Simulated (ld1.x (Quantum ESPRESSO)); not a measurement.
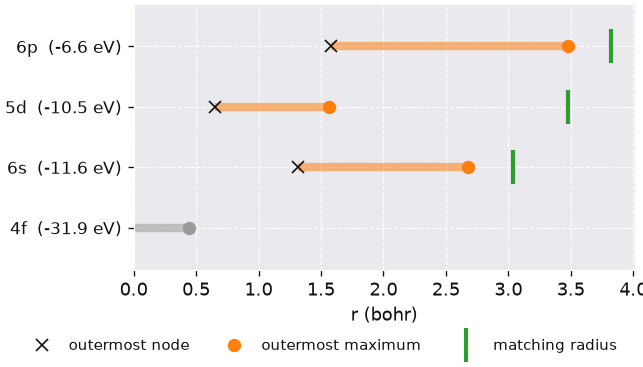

Figure 1. Outer shells of the all-electron reference atom: each bar runs from the outermost node (or the nucleus) to the outermost maximum of u(r); the tick is the radius chosen for the pseudo-wave. Shells without a tick have no pseudo-wave of their own. Levels, nodes and maxima are from ld1.x, scalar-relativistic.

- Radii against the shells: 6s: 3.04 bohr, outside the maximum; 5d: 3.48 bohr, outside the maximum; 6p: 3.82 bohr, outside the maximum.

## Pseudopotential generation for Ta (part 1 of 2)

- system: tantalum (Ta, Z = 73), core [Xe] 4f14, reference valence 5d3 6s1 6p0 (an ion of charge +1), valence charge 5.
- method: PAW potential, PBE, scalar-relativistic, made with ld1.x (Quantum ESPRESSO) 7.5

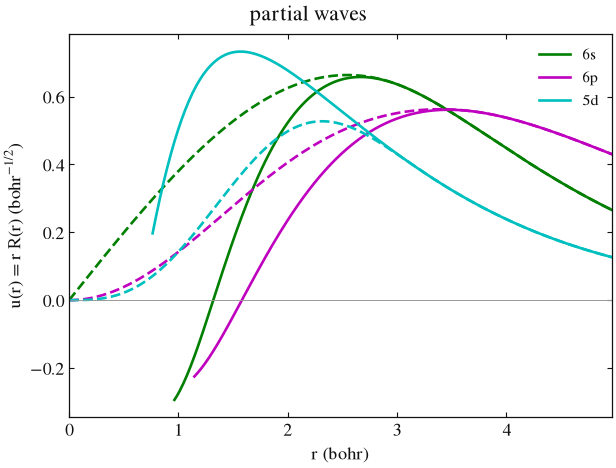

Figure 2. All-electron valence functions (solid) with their pseudo partners (dashed). The innermost oscillations of some all-electron curves aren't drawn. Reference configuration 5d3 6s1 6p0.

- Matching radii: 6s at 3.04 bohr; 6p at 3.82 bohr; 5d at 3.48 bohr. The curves merge smoothly, so the plot gives these only roughly.
- Nodes of the pseudo-waves: 6s has no node; 6p has no node; 5d has no node.
- Cutoffs needed: 8 Ry (loose) and 10 Ry (tight), as the cutoffs, on a coarse ladder, from which the occupation-weighted sum of valence levels, in a spherical-Bessel basis at the reference potential, stays within 10 and 1 mRy of its value at 400 Ry.

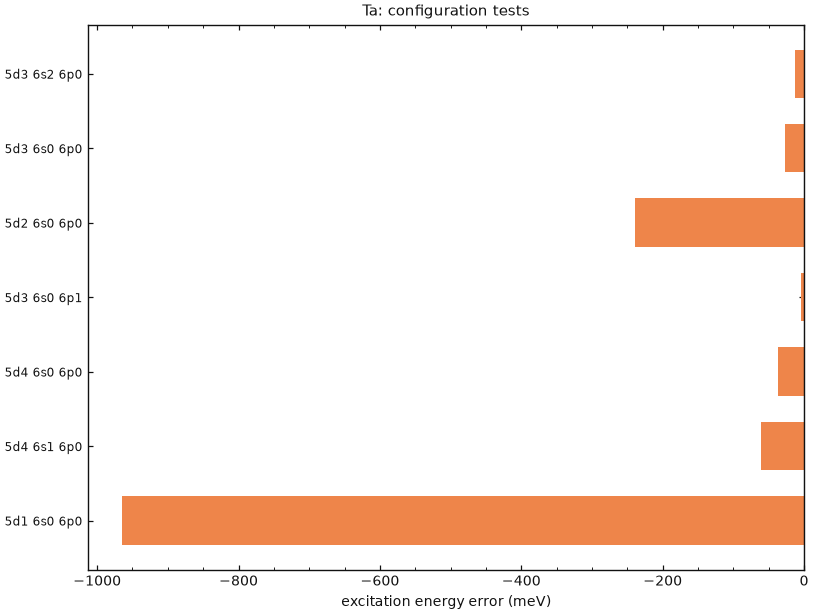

Figure 3. Errors, all-electron minus pseudo, of the energies of valence configurations relative to the unpolarised reference 5d3 6s1 6p0.

- Worst configuration: 5d1 6s0 6p0 (charge +4): the error is -965 meV on an all-electron energy of +73.62 eV relative to the reference, or 1.3 %.
- Configurations within 10 meV and within 50 meV: 1 and 4 of 7.
- Errors in meV: 5d3 6s2 6p0: -13; 5d3 6s0 6p0: -27; 5d2 6s0 6p0: -239; 5d3 6s0 6p1: -4.1; 5d4 6s0 6p0: -37; 5d4 6s1 6p0: -61; 5d1 6s0 6p0: -965.

Input and output of the run follow.

### Input file
```
 &input
   title='Ta', zed=73., rel=1, dft='PBE', iswitch=3,
   config='[Xe] 4f14 5d3 6s1 6p0',
   nld=3, rlderiv=4.15, eminld=-3.0, emaxld=5.0, deld=0.02
 /
 &inputp
   pseudotype=3, lpaw=.true., tm=.true., lloc=-1, rcloc=3.42,
   nlcc=.true., new_core_ps=.true., rcore=1.55,
   which_augfun='PSQ', rmatch_augfun_nc=.true.,
   file_pseudopw='Ta.UPF', file_wfcaegen='ae.wfc', file_wfcncgen='nc.wfc', file_beta='beta', file_chi='chi', file_wfcusgen='us.wfc'
 /
6
6S  1  0   1.00   0.00  2.76  3.04  0.0
6S  1  0   0.00   0.30  2.76  3.04  0.0
6P  2  1   0.00   0.00  2.92  3.82  0.0
6P  2  1   0.00   0.05  2.92  3.82  0.0
5D  3  2   3.00   0.00  2.66  3.48  0.0
5D  3  2   0.00   1.55  2.66  3.48  0.0
 &test
   configts(1)='5d3 6s1 6p0'
 /
```

### Input of the test run
```
 &input
   title='Ta', zed=73., rel=1, dft='PBE', iswitch=2,
   config='[Xe] 4f14 5d3 6s1 6p0'
 /
 &test
   file_pseudo='Ta.UPF', nconf=8,
   configts(1)='5d3 6s1 6p0',
   configts(2)='5d3 6s2 6p0',
   configts(3)='5d3 6s0 6p0',
   configts(4)='5d2 6s0 6p0',
   configts(5)='5d3 6s0 6p1',
   configts(6)='5d4 6s0 6p0',
   configts(7)='5d4 6s1 6p0',
   configts(8)='5d1 6s0 6p0'
 /
```

Command:
```bash
ld1.x < Ta.in > Ta.out
```

### Log
```
     Program LD1 v.7.5
     --------------------------- All-electron run ----------------------------

     Ta
     scalar relativistic calculation

     atomic number is 73.00
     dft =PBE   lsd =0 sic =0 latt =0  beta=0.20 tr2=1.0E-14
     Exchange-correlation= PBE
                           (   1   4   3   4   0   0   0)
     mesh =1273 r(mesh) = 100.43799 a.u. xmin = -7.00 dx = 0.01250
     1 Ry =  13.60569312 eV, c = 137.03599908

     n l     nl                  e(Ry)          e(Ha)          e(eV)
     1 0     1S 1( 2.00)     -4952.2937     -2476.1468    -67379.3878
     2 0     2S 1( 2.00)      -851.2847      -425.6424    -11582.3185
     2 1     2P 1( 6.00)      -746.0064      -373.0032    -10149.9341
     3 0     3S 1( 2.00)      -195.4238       -97.7119     -2658.8758
     3 1     3P 1( 6.00)      -164.1162       -82.0581     -2232.9141
     4 0     4S 1( 2.00)       -40.2658       -20.1329      -547.8445
     4 1     4P 1( 6.00)       -29.9979       -14.9989      -408.1416
     3 2     3D 1(10.00)      -127.6105       -63.8052     -1736.2291
     5 0     5S 1( 2.00)        -5.8950        -2.9475       -80.2054
     5 1     5P 1( 6.00)        -3.4266        -1.7133       -46.6216
     4 2     4D 1(10.00)       -16.8605        -8.4303      -229.3988
     4 3     4F 1(14.00)        -2.3451        -1.1725       -31.9067
     5 2     5D 1( 3.00)        -0.7707        -0.3854       -10.4860
     6 0     6S 1( 1.00)        -0.8540        -0.4270       -11.6196
     6 1     6P 1( 0.00)        -0.4860        -0.2430        -6.6128

     final scf error:  6.5E-15 reached in  23 iterations

     Etot =  -31208.505287 Ry,  -15604.252643 Ha, -424613.345757 eV

     Ekin =   34295.619476 Ry,   17147.809738 Ha,  466615.674054 eV
     Encl =  -77044.637138 Ry,  -38522.318569 Ha,-1048245.689675 eV
     Eh   =   12170.344762 Ry,    6085.172381 Ha,  165585.976030 eV
     Exc  =    -629.832386 Ry,    -314.916193 Ha,   -8569.306166 eV

     normalization and overlap integrals

     s(1S/1S) =  1.000000  <r> =   0.0187  <r2> =    0.0005  r(max) =   0.0116
     s(2S/2S) =  1.000000  <r> =   0.0789  <r2> =    0.0074  r(max) =   0.0670
     s(2P/2P) =  1.000000  <r> =   0.0706  <r2> =    0.0061  r(max) =   0.0549
     s(3S/3S) =  1.000000  <r> =   0.2048  <r2> =    0.0479  r(max) =   0.1891
     s(3P/3P) =  1.000000  <r> =   0.2049  <r2> =    0.0487  r(max) =   0.1868
     s(4S/4S) =  1.000000  <r> =   0.4587  <r2> =    0.2376  r(max) =   0.4315
     s(4P/4P) =  1.000000  <r> =   0.4877  <r2> =    0.2706  r(max) =   0.4480
     s(3D/3D) =  1.000000  <r> =   0.1856  <r2> =    0.0404  r(max) =   0.1529
     s(5S/5S) =  1.000000  <r> =   1.1004  <r2> =    1.3617  r(max) =   0.9847
     s(5P/5P) =  1.000000  <r> =   1.2936  <r2> =    1.9006  r(max) =   1.1298
     s(4D/4D) =  1.000000  <r> =   0.5231  <r2> =    0.3173  r(max) =   0.4593
     s(4F/4F) =  1.000000  <r> =   0.6394  <r2> =    0.5209  r(max) =   0.4424
     s(5D/5D) =  1.000000  <r> =   2.1036  <r2> =    5.3109  r(max) =   1.5637
     s(6S/6S) =  1.000000  <r> =   3.0719  <r2> =   10.6446  r(max) =   2.6766
     s(6P/6P) =  1.000000  <r> =   4.0570  <r2> =   18.6351  r(max) =   3.4800

     ------------------------ End of All-electron run ------------------------

     --------------------- Generating PAW atomic setup --------------------

      Generating local potential from pseudized AE potential:
      Matching radius rcloc =   3.4200

      Local pseudo, rcloc= 3.437 Estimated cut-off energy=     1.98 Ry

      Computing core charge for nlcc:

       r > 1.56 : true rho core
      Core charge pseudized with two Bessel functions
      Integrated core pseudo-charge :  16.25
      Wfc-us  6S rcutus= 3.033  Estimated cut-off energy=     5.09 Ry
      Wfc-us  6S rcutus= 3.033  Estimated cut-off energy=     7.79 Ry
      Wfc-us  6P rcutus= 3.798  Estimated cut-off energy=     5.30 Ry
      Wfc-us  6P rcutus= 3.798  Estimated cut-off energy=     6.64 Ry
      Wfc-us  5D rcutus= 3.437  Estimated cut-off energy=    10.11 Ry
      Wfc-us  5D rcutus= 3.437  Estimated cut-off energy=    10.57 Ry

     Required augmentation: PSQ   radius:    3.820000

     Q pseudized with Bessel functions
     Expected ecutrho=      57.4944 due to l1=  2   l2=  2

     Estimated PAW energy = -634.822414 Ryd

     The PAW screened D coefficients
     0.85127     0.75631     0.00000     0.00000     0.00000     0.00000
     0.75631     0.69040     0.00000     0.00000     0.00000     0.00000
     0.00000     0.00000     0.29798     0.26544     0.00000     0.00000
     0.00000     0.00000     0.26544     0.24085     0.00000     0.00000
     0.00000     0.00000     0.00000     0.00000    -0.76872     0.00284
     0.00000     0.00000     0.00000     0.00000     0.00284     0.26166

     The PAW descreened D coefficients (US)
     0.31762     0.25696     0.00000     0.00000     0.00000     0.00000
     0.25696     0.22285     0.00000     0.00000     0.00000     0.00000
     0.00000     0.00000     0.12900     0.10069     0.00000     0.00000
     0.00000     0.00000     0.10069     0.07958     0.00000     0.00000
     0.00000     0.00000     0.00000     0.00000     0.60183     0.74886
     0.00000     0.00000     0.00000     0.00000     0.74886     0.48693

     ------------------- End of pseudopotential generation -------------------

     --------------------------- All-electron run ----------------------------

     Ta
     scalar relativistic calculation

     atomic number is 73.00
     dft = SLA  PW   PBX  PBC   lsd =0 sic =0 latt =0  beta=0.20 tr2=1.0E-14
     Exchange-correlation=  SLA  PW   PBX  PBC
                           (   1   4   3   4   0   0   0)
     mesh =1273 r(mesh) = 100.43799 a.u. xmin = -7.00 dx = 0.01250
     1 Ry =  13.60569312 eV, c = 137.03599908

     n l     nl                  e(Ry)          e(Ha)          e(eV)
     1 0     1S 1( 2.00)     -4952.2937     -2476.1468    -67379.3878
     2 0     2S 1( 2.00)      -851.2847      -425.6424    -11582.3185
     2 1     2P 1( 6.00)      -746.0064      -373.0032    -10149.9341
     3 0     3S 1( 2.00)      -195.4238       -97.7119     -2658.8758
     3 1     3P 1( 6.00)      -164.1162       -82.0581     -2232.9141
     4 0     4S 1( 2.00)       -40.2658       -20.1329      -547.8445
     4 1     4P 1( 6.00)       -29.9979       -14.9989      -408.1416
     3 2     3D 1(10.00)      -127.6105       -63.8052     -1736.2291
     5 0     5S 1( 2.00)        -5.8950        -2.9475       -80.2054
     5 1     5P 1( 6.00)        -3.4266        -1.7133       -46.6216
     4 2     4D 1(10.00)       -16.8605        -8.4303      -229.3988
     4 3     4F 1(14.00)        -2.3451        -1.1725       -31.9067
     5 2     5D 1( 3.00)        -0.7707        -0.3854       -10.4860
     6 0     6S 1( 1.00)        -0.8540        -0.4270       -11.6196
     6 1     6P 1( 0.00)        -0.4860        -0.2430        -6.6128

     final scf error:  6.5E-15 reached in  23 iterations

     Etot =  -31208.505287 Ry,  -15604.252643 Ha, -424613.345757 eV

     Ekin =   34295.619476 Ry,   17147.809738 Ha,  466615.674054 eV
     Encl =  -77044.637138 Ry,  -38522.318569 Ha,-1048245.689675 eV
     Eh   =   12170.344762 Ry,    6085.172381 Ha,  165585.976030 eV
     Exc  =    -629.832386 Ry,    -314.916193 Ha,   -8569.306166 eV

     normalization and overlap integrals

     s(1S/1S) =  1.000000  <r> =   0.0187  <r2> =    0.0005  r(max) =   0.0116
     s(2S/2S) =  1.000000  <r> =   0.0789  <r2> =    0.0074  r(max) =   0.0670
     s(2P/2P) =  1.000000  <r> =   0.0706  <r2> =    0.0061  r(max) =   0.0549
     s(3S/3S) =  1.000000  <r> =   0.2048  <r2> =    0.0479  r(max) =   0.1891
     s(3P/3P) =  1.000000  <r> =   0.2049  <r2> =    0.0487  r(max) =   0.1868
     s(4S/4S) =  1.000000  <r> =   0.4587  <r2> =    0.2376  r(max) =   0.4315
     s(4P/4P) =  1.000000  <r> =   0.4877  <r2> =    0.2706  r(max) =   0.4480
     s(3D/3D) =  1.000000  <r> =   0.1856  <r2> =    0.0404  r(max) =   0.1529
     s(5S/5S) =  1.000000  <r> =   1.1004  <r2> =    1.3617  r(max) =   0.9847
     s(5P/5P) =  1.000000  <r> =   1.2936  <r2> =    1.9006  r(max) =   1.1298
     s(4D/4D) =  1.000000  <r> =   0.5231  <r2> =    0.3173  r(max) =   0.4593
     s(4F/4F) =  1.000000  <r> =   0.6394  <r2> =    0.5209  r(max) =   0.4424
     s(5D/5D) =  1.000000  <r> =   2.1036  <r2> =    5.3109  r(max) =   1.5637
     s(6S/6S) =  1.000000  <r> =   3.0719  <r2> =   10.6446  r(max) =   2.6766
     s(6P/6P) =  1.000000  <r> =   4.0570  <r2> =   18.6351  r(max) =   3.4800

     ------------------------ End of All-electron run ------------------------

     Computing logarithmic derivative in   4.17164
     Computing logarithmic derivative in   4.17164
     Computing the partial wave expansion
     R is outside the sphere for l=    0 j= 0.00
     R is outside the sphere for l=    0 j= 0.00
     R is outside the sphere for l=    1 j= 0.00
     R is outside the sphere for l=    1 j= 0.00
     R is outside the sphere for l=    2 j= 0.00
     R is outside the sphere for l=    2 j= 0.00

     ---------------------- Testing the pseudopotential ----------------------

     Ta
     scalar relativistic calculation

     atomic number is 73.00   valence charge is  5.00
     dft = SLA  PW   PBX  PBC   lsd =0 sic =0 latt =0  beta=0.20 tr2=1.0E-14
     mesh =1273 r(mesh) = 100.43799 xmin = -7.00 dx = 0.01250

     n l     nl             e AE (Ry)        e PS (Ry)    De AE-PS (Ry)
     3 2     5D   1( 3.00)       -0.77071       -0.77071        0.00000
     1 0     6S   1( 1.00)       -0.85403       -0.85403        0.00000
     2 1     6P   1( 0.00)       -0.48603       -0.48603        0.00000

     eps = 1.4E-16  iter =  3

     Etot =  -31208.505287 Ry,  -15604.252643 Ha, -424613.345757 eV
     Etotps =  -634.822415 Ry,    -317.411207 Ha,   -8637.198965 eV

     Ekin =      29.339691 Ry,      14.669845 Ha,     399.186829 eV
     Encl =     -40.534167 Ry,     -20.267084 Ha,    -551.495443 eV
     Ehrt =       6.204447 Ry,       3.102224 Ha,      84.415803 eV
     Ecxc =    -629.832385 Ry,    -314.916193 Ha,   -8569.306154 eV
     (Ecc =     -27.521416 Ry,     -13.760708 Ha,    -374.447934 eV)

     ---------------------- End of pseudopotential test ----------------------
```

### Output of the test run (extracts)
```
     ---------------------- Testing the pseudopotential ----------------------

     Ta
     scalar relativistic calculation

     atomic number is 73.00   valence charge is  5.00
     dft =SLA  PW   PBX  PBC   lsd =0 sic =0 latt =0  beta=0.20 tr2=1.0E-14
     mesh =1273 r(mesh) = 100.43799 xmin = -7.00 dx = 0.01250

     n l     nl             e AE (Ry)        e PS (Ry)    De AE-PS (Ry)
     3 2     5D   1( 3.00)       -0.77071       -0.77071        0.00000
     1 0     6S   1( 1.00)       -0.85403       -0.85403        0.00000
     2 1     6P   1( 0.00)       -0.48603       -0.48603        0.00000

     eps = 1.4E-16  iter =  3

     Etot =  -31208.505287 Ry,  -15604.252643 Ha, -424613.345757 eV
     Etotps =  -634.822415 Ry,    -317.411207 Ha,   -8637.198965 eV

     Ekin =      29.339691 Ry,      14.669845 Ha,     399.186829 eV
     Encl =     -40.534167 Ry,     -20.267084 Ha,    -551.495443 eV
     Ehrt =       6.204447 Ry,       3.102224 Ha,      84.415803 eV
     Ecxc =    -629.832385 Ry,    -314.916193 Ha,   -8569.306154 eV
     (Ecc =     -27.521416 Ry,     -13.760708 Ha,    -374.447934 eV)

     ---------------------- End of pseudopotential test ----------------------

     ---------------------- Testing the pseudopotential ----------------------

     Ta
     scalar relativistic calculation

     atomic number is 73.00   valence charge is  5.00
     dft =SLA  PW   PBX  PBC   lsd =0 sic =0 latt =0  beta=0.20 tr2=1.0E-14
     mesh =1273 r(mesh) = 100.43799 xmin = -7.00 dx = 0.01250

     n l     nl             e AE (Ry)        e PS (Ry)    De AE-PS (Ry)
     3 2     5D   1( 3.00)       -0.26390       -0.26046       -0.00345
     1 0     6S   1( 2.00)       -0.40000       -0.39787       -0.00212
     2 1     6P   1( 0.00)       -0.10225       -0.10127       -0.00098

     eps = 3.7E-15  iter = 16

     Etot =  -31209.127623 Ry,  -15604.563811 Ha, -424621.813070 eV
     Etotps =  -635.443765 Ry,    -317.721883 Ha,   -8645.652867 eV
     dEtot_ae =      -0.622336 Ry
     dEtot_ps =      -0.621350 Ry,   Delta E=      -0.000986 Ry

     Ekin =      29.780363 Ry,      14.890181 Ha,     405.182475 eV
     Encl =     -43.585814 Ry,     -21.792907 Ha,    -593.015205 eV
     Ehrt =       8.536644 Ry,       4.268322 Ha,     116.146962 eV
     Ecxc =    -630.174958 Ry,    -315.087479 Ha,   -8573.967099 eV
     (Ecc =     -27.521416 Ry,     -13.760708 Ha,    -374.447934 eV)

     ---------------------- End of pseudopotential test ----------------------

     ---------------------- Testing the pseudopotential ----------------------

     Ta
     scalar relativistic calculation

     atomic number is 73.00   valence charge is  5.00
     dft =SLA  PW   PBX  PBC   lsd =0 sic =0 latt =0  beta=0.20 tr2=1.0E-14
     mesh =1273 r(mesh) = 100.43799 xmin = -7.00 dx = 0.01250

     n l     nl             e AE (Ry)        e PS (Ry)    De AE-PS (Ry)
     3 2     5D   1( 3.00)       -1.34589       -1.35064        0.00475
     1 0     6S   1( 0.00)       -1.35483       -1.35804        0.00322
     2 1     6P   1( 0.00)       -0.92183       -0.92433        0.00250

     eps = 2.1E-16  iter =  9

     Etot =  -31207.404855 Ry,  -15603.702428 Ha, -424598.373628 eV
     Etotps =  -633.719986 Ry,    -316.859993 Ha,   -8622.199654 eV
     dEtot_ae =       1.100431 Ry
     dEtot_ps =       1.102429 Ry,   Delta E=      -0.001998 Ry

     Ekin =      27.866732 Ry,      13.933366 Ha,     379.146197 eV
     Encl =     -36.260458 Ry,     -18.130229 Ha,    -493.348661 eV
     Ehrt =       4.106729 Ry,       2.053365 Ha,      55.874901 eV
     Ecxc =    -629.432989 Ry,    -314.716495 Ha,   -8563.872091 eV
     (Ecc =     -27.521416 Ry,     -13.760708 Ha,    -374.447934 eV)

     ---------------------- End of pseudopotential test ----------------------

     ---------------------- Testing the pseudopotential ----------------------

     Ta
     scalar relativistic calculation

     atomic number is 73.00   valence charge is  5.00
     dft =SLA  PW   PBX  PBC   lsd =0 sic =0 latt =0  beta=0.20 tr2=1.0E-14
     mesh =1273 r(mesh) = 100.43799 xmin = -7.00 dx = 0.01250

     n l     nl             e AE (Ry)        e PS (Ry)    De AE-PS (Ry)
     3 2     5D   1( 2.00)       -2.14090       -2.17053        0.02964  !
     1 0     6S   1( 0.00)       -1.99759       -2.01130        0.01371  !
     2 1     6P   1( 0.00)       -1.47763       -1.48898        0.01135  !

     eps = 3.0E-15  iter = 10

     Etot =  -31205.670024 Ry,  -15602.835012 Ha, -424574.770038 eV
     Etotps =  -631.969593 Ry,    -315.984797 Ha,   -8598.384350 eV
     dEtot_ae =       2.835263 Ry
     dEtot_ps =       2.852822 Ry,   Delta E=      -0.017559 Ry

     Ekin =      21.884777 Ry,      10.942389 Ha,     297.757560 eV
     Encl =     -27.388291 Ry,     -13.694145 Ha,    -372.636677 eV
     Ehrt =       1.979307 Ry,       0.989654 Ha,      26.929850 eV
     Ecxc =    -628.445387 Ry,    -314.222694 Ha,   -8550.435083 eV
     (Ecc =     -27.521416 Ry,     -13.760708 Ha,    -374.447934 eV)

     ---------------------- End of pseudopotential test ----------------------
```

(Continued in part 2.) Outcome of the run: generated.

The calculation behind this took 2.3 s (wall time) on one thread (processor not recorded).
